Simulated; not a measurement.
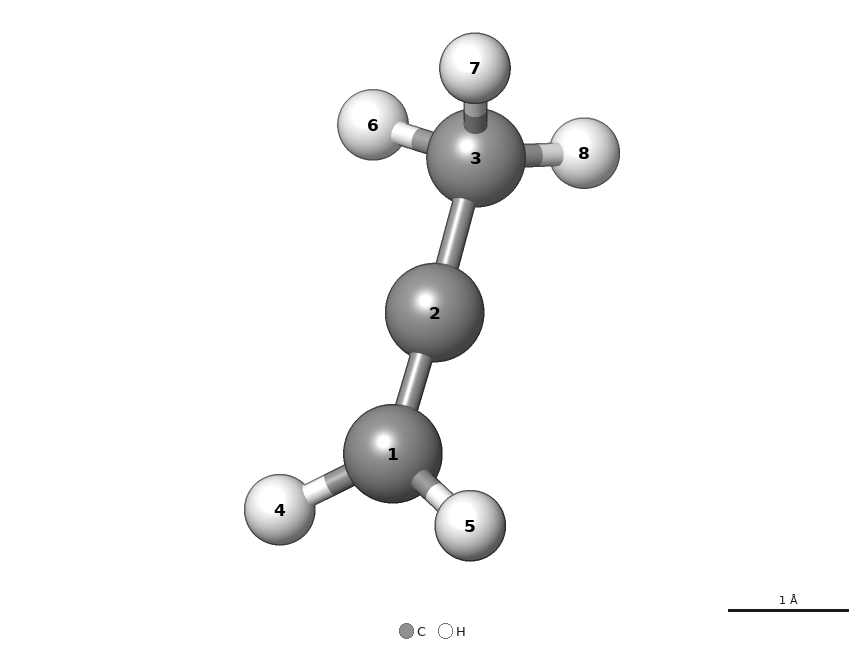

Atoms carry their numbers in the input. State: charge +1, singlet. The computed structure is the end point of a PBE-D4/def2-SVP optimisation. No frequency run is at hand to confirm it as a minimum.

> What is the geometry at C2?

C2 has 2 neighbours (C1 at 1.28, C3 at 1.40 Å); the arrangement is linear.

> What is the geometry at C1?

C1 has 3 neighbours (C2 at 1.28, H4 at 1.11, H5 at 1.11 Å); the arrangement is trigonal planar.

> How are the neighbours of atom 3 arranged?

C3 has 4 neighbours (C2 at 1.40, H6 at 1.13, H7 at 1.11, H8 at 1.11 Å); the arrangement is tetrahedral.

The calculation behind this (8 atoms in its input) took 10 s of wall time on 2 threads of Arm Neoverse V2. The host was shared with other jobs. The program was a development build.
